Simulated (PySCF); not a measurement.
# Run report: CH₂ClFOZn, property calculation

System: CH₂ClFOZn.
Method: BLYP/6-31G*, RKS (PySCF 2.14.0).

The geometry comes from this level: GFN2-xTB.

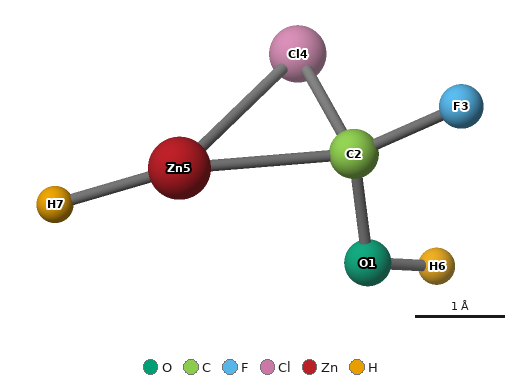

*The structure (ball-and-stick view, seen at a tilt; atoms are numbered from 1 in the order of the input). Sticks mark near contacts.*

Bond lengths as drawn: Cl–Zn 2.50 Å, C–Cl 1.95 Å, C–F 1.36 Å, C–O 1.35 Å, C–Zn 1.98 Å, H–O 0.97 Å and H–Zn 1.47 Å.

**The input (input.py)**
```python
import numpy
from pyscf import gto, scf, dft, lo

mol = gto.M(
    atom=[
    ('O', (0.451490, 0.243580, 1.113820)),
    ('C', (0.416210, -0.532130, 0.006780)),
    ('F', (0.905990, -1.766890, 0.287080)),
    ('Cl', (-1.476630, -0.869210, -0.313940)),
    ('Zn', (-0.025430, 0.954190, -1.231760)),
    ('H', (0.231370, -0.259890, 1.918790)),
    ('H', (-0.503000, 2.230360, -1.780760)),
],
    basis='6-31g*',
    verbose=3,
    max_memory=1860,
    charge=0,
    spin=0,
)

ks = dft.RKS(mol)
ks.xc = 'blyp'
ks.grids.level = 4
ks.conv_tol = 0.001
ks.kernel()

etot = ks.e_tot
print('E = %.10f Eh' % etot)
ks.analyze()
quad = ks.quad_moment()
occ = ks.mo_coeff[:, ks.mo_occ > 0]
iaos = lo.vec_lowdin(lo.iao.iao(mol, occ), ks.get_ovlp())
c = iaos.T @ ks.get_ovlp() @ occ
pop_iao, q_iao = scf.hf.mulliken_pop(lo.iao.reference_mol(mol), (c * ks.mo_occ[ks.mo_occ > 0]) @ c.T, numpy.eye(c.shape[0]), verbose=0)
print('IAO charges', numpy.round(q_iao, 4))
```

Hardware: 1 thread of Arm Neoverse V1, 24 GiB of memory available, shared host.

Launched with:
```bash
OMP_NUM_THREADS=1 python input.py
```

**The program's output**
```
converged SCF energy = -2453.59454326854
E = -2453.5945432685 Eh
**** MO energy ****
MO #1   energy= -345.830808279643  occ= 2
MO #2   energy= -100.712405311781  occ= 2
MO #3   energy= -41.7055188984176  occ= 2
MO #4   energy= -36.789969548961   occ= 2
MO #5   energy= -36.7885866885842  occ= 2
MO #6   energy= -36.7874478218869  occ= 2
MO #7   energy= -24.3237355983878  occ= 2
MO #8   energy= -18.857488443225   occ= 2
MO #9   energy= -10.0875956955261  occ= 2
MO #10  energy= -9.15949591911694  occ= 2
MO #11  energy= -6.98997664477964  occ= 2
MO #12  energy= -6.98376850726547  occ= 2
MO #13  energy= -6.98212847755249  occ= 2
MO #14  energy= -4.60645165442949  occ= 2
MO #15  energy= -3.04514920984321  occ= 2
MO #16  energy= -3.04212306588643  occ= 2
MO #17  energy= -3.03963394593284  occ= 2
MO #18  energy= -1.1308704932999   occ= 2
MO #19  energy= -0.993037580419196 occ= 2
MO #20  energy= -0.747506783160669 occ= 2
MO #21  energy= -0.609482655529803 occ= 2
MO #22  energy= -0.521199415348987 occ= 2
MO #23  energy= -0.457994705394768 occ= 2
MO #24  energy= -0.436631253933961 occ= 2
MO #25  energy= -0.408530746121178 occ= 2
MO #26  energy= -0.389705398259784 occ= 2
MO #27  energy= -0.384664477799826 occ= 2
MO #28  energy= -0.378660574880504 occ= 2
MO #29  energy= -0.377431125719729 occ= 2
MO #30  energy= -0.360686313509399 occ= 2
MO #31  energy= -0.336356822953501 occ= 2
MO #32  energy= -0.317571554773245 occ= 2
MO #33  energy= -0.298163317972417 occ= 2
MO #34  energy= -0.263834754739728 occ= 2
MO #35  energy= -0.258966408217216 occ= 2
MO #36  energy= -0.223973524809545 occ= 2
MO #37  energy= -0.0445063072366962 occ= 0
MO #38  energy= -0.0354547082684697 occ= 0
MO #39  energy= -0.0125207625123531 occ= 0
MO #40  energy= 0.00733819982410555 occ= 0
MO #41  energy= 0.0477630150465691 occ= 0
MO #42  energy= 0.0694993158391726 occ= 0
MO #43  energy= 0.0836729990588871 occ= 0
MO #44  energy= 0.158353769926215  occ= 0
MO #45  energy= 0.17150743944393   occ= 0
MO #46  energy= 0.194274434704131  occ= 0
MO #47  energy= 0.219845854095893  occ= 0
MO #48  energy= 0.344217719407259  occ= 0
MO #49  energy= 0.39551776027907   occ= 0
MO #50  energy= 0.428173130368719  occ= 0
MO #51  energy= 0.445237831744336  occ= 0
MO #52  energy= 0.492655552968154  occ= 0
MO #53  energy= 0.515022140834555  occ= 0
MO #54  energy= 0.54936478931422   occ= 0
MO #55  energy= 0.630901585820546  occ= 0
MO #56  energy= 0.730775400475525  occ= 0
MO #57  energy= 0.770226631969919  occ= 0
MO #58  energy= 0.814447633975171  occ= 0
MO #59  energy= 0.823772536168328  occ= 0
MO #60  energy= 0.834859821205382  occ= 0
MO #61  energy= 0.874483669946508  occ= 0
MO #62  energy= 0.919038685324838  occ= 0
MO #63  energy= 0.947889300525936  occ= 0
MO #64  energy= 0.961643987689034  occ= 0
MO #65  energy= 1.02391463925802   occ= 0
MO #66  energy= 1.13724980442227   occ= 0
MO #67  energy= 1.19232266166732   occ= 0
MO #68  energy= 1.20332634955333   occ= 0
MO #69  energy= 1.27631473397334   occ= 0
MO #70  energy= 1.34014352497138   occ= 0
MO #71  energy= 1.38956590210716   occ= 0
MO #72  energy= 1.45305482566471   occ= 0
MO #73  energy= 1.58665351887223   occ= 0
MO #74  energy= 1.64608811989971   occ= 0
MO #75  energy= 1.73941657398113   occ= 0
MO #76  energy= 1.77052449173529   occ= 0
MO #77  energy= 1.87406557922847   occ= 0
MO #78  energy= 1.9084224182978    occ= 0
MO #79  energy= 1.95559425267745   occ= 0
MO #80  energy= 1.98221357216525   occ= 0
MO #81  energy= 2.0090475038447    occ= 0
MO #82  energy= 2.04036873536926   occ= 0
MO #83  energy= 2.06321976228391   occ= 0
MO #84  energy= 2.10339544824169   occ= 0
MO #85  energy= 2.16622268098884   occ= 0
MO #86  energy= 2.24243758882021   occ= 0
MO #87  energy= 2.2567663023287    occ= 0
MO #88  energy= 2.26092812923217   occ= 0
MO #89  energy= 2.26807728390495   occ= 0
MO #90  energy= 2.29719979219312   occ= 0
MO #91  energy= 2.31338872392415   occ= 0
MO #92  energy= 2.32961177212856   occ= 0
MO #93  energy= 2.39292426737534   occ= 0
MO #94  energy= 2.46379402321562   occ= 0
MO #95  energy= 2.64574005759206   occ= 0
MO #96  energy= 2.65772889661767   occ= 0
MO #97  energy= 2.81148005859624   occ= 0
MO #98  energy= 3.05607023698603   occ= 0
 ** Mulliken atomic charges  **
charge of    0O =     -0.42892
charge of    1C =     -0.00234
charge of    2F =     -0.21957
charge of    3Cl =     -0.29695
charge of    4Zn =      0.98260
charge of    5H =      0.31640
charge of    6H =     -0.35121
Dipole moment(X, Y, Z, Debye):  1.00178,  0.17474,  0.90426
Traceless quadrupole moment (Debye*A):

IAO charges [-0.4723 -0.0259 -0.2346 -0.3173  1.1276  0.3354 -0.4129]
```

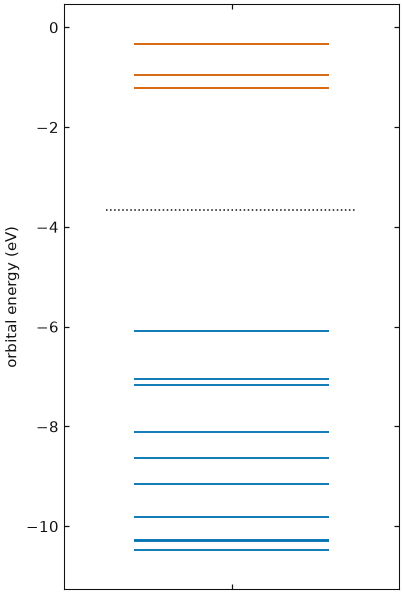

*Orbital energies near the frontier; the dotted line parts filled from empty levels, and levels within 0.02 eV of each other stand side by side.*

Highest filled −6.09 eV, lowest empty −1.21 eV, 4.88 eV apart.

**Summary**

- outcome: converged
- total energy: −2453.594543 hartree
- basis functions: 98
- HOMO: −6.09 eV
- LUMO: −1.21 eV
- dipole moment: 1.36 D
- wall time: 14 s
- peak memory: 0.51 GiB
